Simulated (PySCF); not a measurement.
**Excited-state calculation of C$_{2}$Cl$_{4}$In$_{2}$N$_{2}$S$_{2}$**

C$_{2}$Cl$_{4}$In$_{2}$N$_{2}$S$_{2}$, computed with TDDFT PBE0/def2-SVPD, vertical, gas phase, core orbitals frozen in the response (PySCF 2.14.0).

The geometry comes from this level: PBE0-D3(BJ)/def2-SVP. It belongs to a series of runs on one base structure; here: bridge NCS.

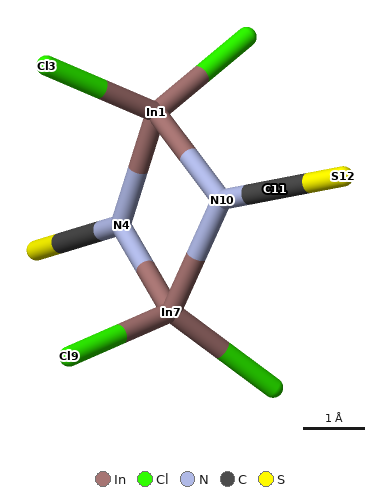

Figure 1. The structure as given in the input (stick view, seen at a tilt; atoms are numbered from 1 in the order of the input). Sticks mark near contacts.

**Input**
```
{"job": {"kind": "uv", "xc": "PBE0", "basis": "def2-SVPD", "ip": true, "nstates": 10}, "charge": 0, "multiplicity": 1}
In     1.614009     0.199369     0.477336
Cl     2.310226     2.277992     1.234343
Cl     2.918648    -1.696191     0.185491
N     -0.327031    -0.418646     1.343553
C     -0.645157    -0.669080     2.495423
S     -1.052562    -0.987243     3.965909
In    -1.520015    -0.468234    -0.520609
Cl    -3.210020     1.117869    -0.491104
Cl    -1.656151    -2.657771    -1.278295
N      0.329772     0.446102    -1.300291
C      0.542153     1.018973    -2.356786
S      0.811588     1.754111    -3.703970
```

The first line tells a small driver script what to run in PySCF; the rest is the geometry in Å.

Machine: 1 CPU thread, shared host.

Run as:
```bash
OMP_NUM_THREADS=1 python <driver script> task.json out
```

**Output**
```
coarse grid: 74672 points
cycle   1  E = -3194.1636132729  dE = -3.528e+01  |g| = 4.661e+00  |ddm| = 2.389e+01
cycle   2  E = -3002.8176139854  dE =  1.913e+02  |g| = 1.739e+01  |ddm| = 2.592e+02
cycle   3  E = -3200.4859120465  dE = -1.977e+02  |g| = 1.867e+00  |ddm| = 2.584e+02
cycle   4  E = -3200.9901491656  dE = -5.042e-01  |g| = 1.442e+00  |ddm| = 3.955e+00
cycle   5  E = -3201.3976800728  dE = -4.075e-01  |g| = 3.796e-01  |ddm| = 2.014e+00
cycle   6  E = -3201.4268273468  dE = -2.915e-02  |g| = 1.039e-01  |ddm| = 4.790e-01
cycle   7  E = -3201.4292309630  dE = -2.404e-03  |g| = 5.261e-02  |ddm| = 1.938e-01
cycle   8  E = -3201.4299260942  dE = -6.951e-04  |g| = 1.899e-02  |ddm| = 7.940e-02
cycle   9  E = -3201.4300140423  dE = -8.795e-05  |g| = 6.187e-03  |ddm| = 2.783e-02
cycle  10  E = -3201.4300252401  dE = -1.120e-05  |g| = 1.297e-03  |ddm| = 1.036e-02
cycle  11  E = -3201.4300252197  dE =  2.036e-08  |g| = 1.306e-03  |ddm| = 3.034e-03
final grid: 142968 points
cycle  12  E = -3201.4297630518  dE =  2.038e-06  |g| = 2.949e-03  |ddm| = 7.869e-03
cycle  13  E = -3201.4297498870  dE =  1.316e-05  |g| = 7.221e-03  |ddm| = 1.175e-02
cycle  14  E = -3201.4297655509  dE = -1.566e-05  |g| = 7.871e-04  |ddm| = 8.456e-03
cycle  15  E = -3201.4297656906  dE = -1.397e-07  |g| = 4.431e-05  |ddm| = 8.318e-04
cycle  16  E = -3201.4297656911  dE = -5.302e-10  |g| = 1.518e-05  |ddm| = 8.191e-05
```

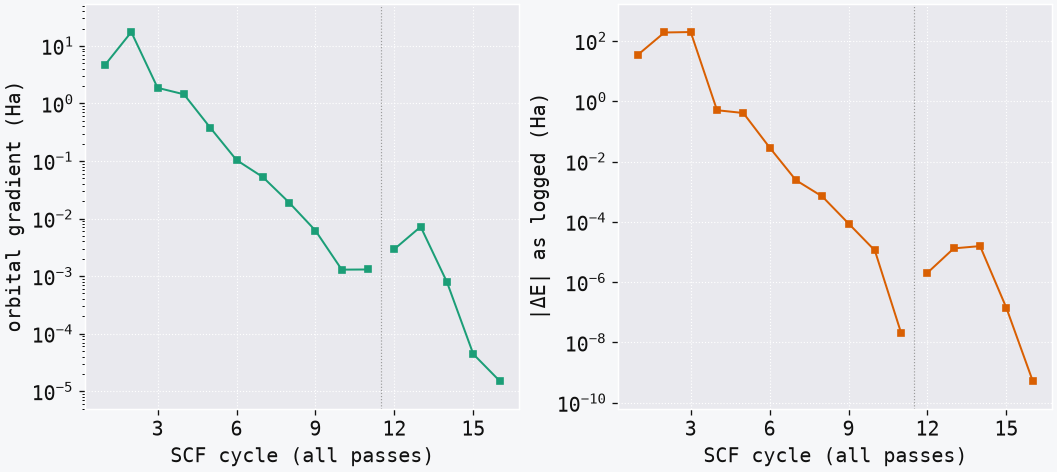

Figure 2. Convergence of the self-consistent field: orbital gradient and size of the energy change against the SCF cycle. The dotted line marks the change from a coarse to the final integration grid. The first 11 cycles use a coarse grid, the final grid takes over at cycle 12, and the field converges after 16 cycles in all.

```
converged SCF energy = -3201.4297656911

Static polarisability (au): isotropic 211.935, principal 177.460 182.541 275.803

Singlet excitations
state   eV       nm        f      main configurations
  1   3.8331    323.5   0.00001   H->L 0.88
  2   3.9333    315.2   0.00000   H-1->L 0.86, H->L+2 0.09
  3   4.5968    269.7   0.24638   H-2->L 0.86, H->L+3 0.09
  4   4.7185    262.8   0.00675   H-3->L 0.86
  5   4.9067    252.7   0.00050   H->L+1 0.91
  6   4.9165    252.2   0.00405   H-4->L 0.70, H-1->L+1 0.20
  7   4.9783    249.0   0.00121   H-5->L 0.84, H-4->L+1 0.12
  8   4.9943    248.3   0.00007   H-6->L 0.47, H-7->L 0.36
  9   5.0072    247.6   0.00005   H-7->L 0.46, H-6->L 0.35
 10   5.0423    245.9   0.01650   H-1->L+1 0.77, H-4->L 0.18

Triplet excitations (Tamm-Dancoff, eV): 3.6394 3.7138 3.7781 3.9008
Vertical ionisation energy (delta-SCF) = 10.0252 eV
Vertical electron affinity (delta-SCF) = 2.2232 eV
```

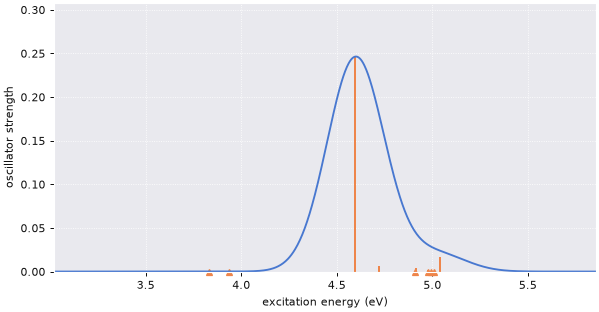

Figure 3. Computed excitations as sticks (degenerate states added up, dark ones marked on the axis), with a Gaussian envelope of 0.35 eV full width at half maximum, scaled to the tallest. Of the 10 states the lowest lies at 3.83 eV (f = 0.000); the strongest line is at 4.60 eV, or 270 nm (f = 0.246).

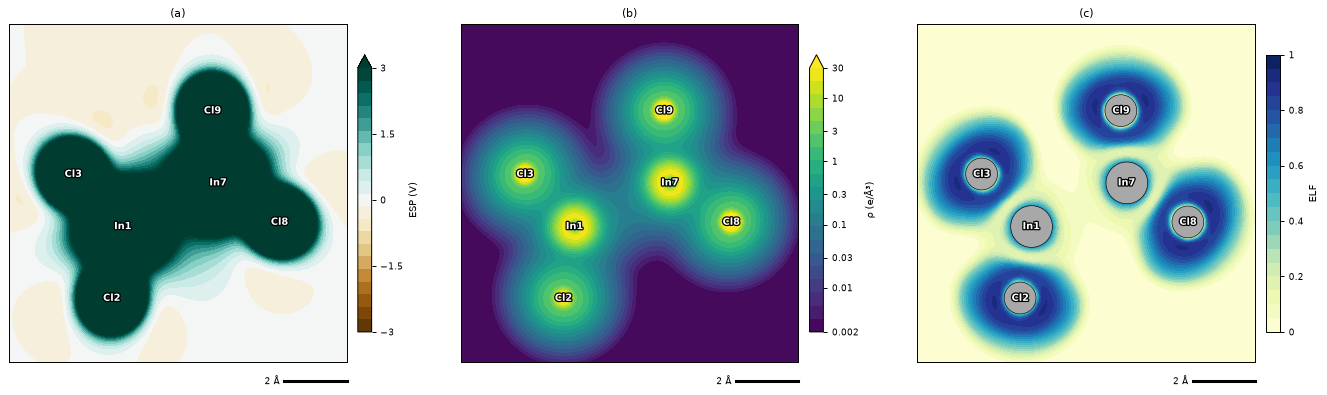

Figure 4. (a) molecular electrostatic potential; (b) total electron density; (c) electron localisation function on the plane of atoms Cl8, In7 and Cl9. Grey discs, where drawn, cover atomic cores. In–Cl (2.32 Å): ρ is about 0.55 e/Å³ halfway; the ELF peaks at about 0.80 in the valence shell of Cl, 0.8 Å from its nucleus, and drops to about 0.15 between the two atoms.

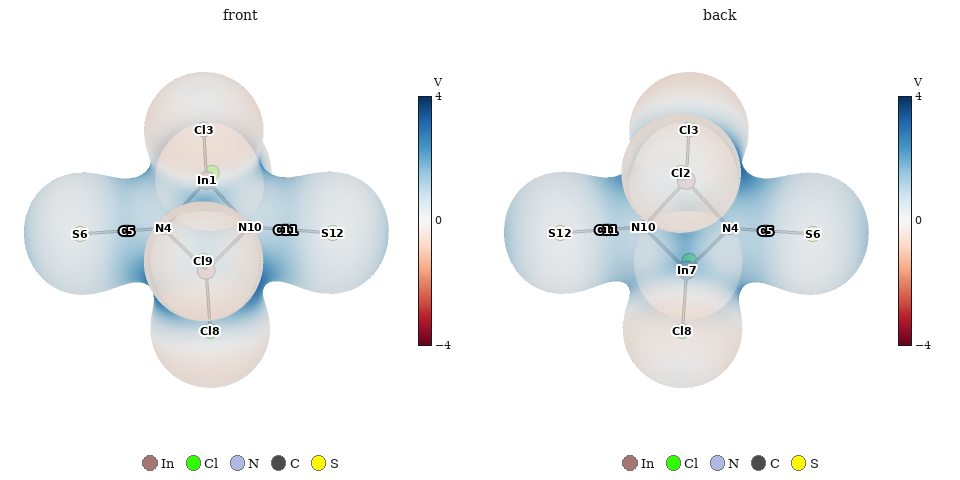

Figure 5. The molecular electrostatic potential painted on the density surface at 0.002 e/bohr³, seen at a tilt and from behind; the colour scale runs from red (negative) to blue (positive). A positive charge is drawn to the negative regions and a negative charge to the positive ones. Its dipole moment is 0.65 D.

**Key numbers**

| quantity | value |
| --- | --- |
| outcome | converged |
| total energy | −3201.429766 hartree |
| HOMO | −8.57 eV |
| LUMO | −3.50 eV |
| dipole moment | 0.65 D |
| mean polarisability | 211.93 a.u. |
| vertical ionisation energy | 10.03 eV |
| vertical electron affinity | 2.22 eV |
| lowest singlet excitation | 3.83 eV |
| wall time | 14 min |
| peak memory | 1.7 GiB |

**Remarks**

Spin–orbit coupling is left out, which matters for the heavy atoms.

Hardware: one thread of Arm Neoverse V1. The machine was shared with other jobs.
